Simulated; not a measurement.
```xyz
10

C    -1.3496    0.4220   -0.1665
N    -0.2619   -0.5217   -0.1223
B     1.0586   -0.2414    0.2242
S     2.3010   -1.5747    0.2177
H    -1.7789    0.5129   -1.1794
H    -2.1677    0.1431    0.5198
H    -0.9852    1.4140    0.1328
H    -0.5224   -1.4685   -0.3772
H     1.3741    0.8842    0.5279
H     3.3395   -0.8089    0.6035
```

Computed with RKS PBE0-D4/def2-SVP.

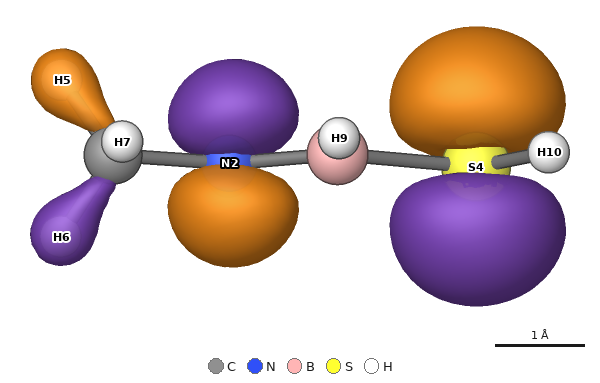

CH₆BNS. The HOMO at ±0.15 Å⁻³ᐟ² (orange and purple are the two phases), seen from one side.

Q: Where does this orbital lie, and at what energy?

A: Its weight (Hirshfeld) is mainly on S4 (about 55 %) and N2 (about 25 %). Its energy is −6.74 eV.

Timing: the PBE0-D4/def2-SVP relaxation behind this took 25 s of wall time on 2 threads of Intel Xeon Platinum 8559C (Emerald Rapids). Shared host; development build.
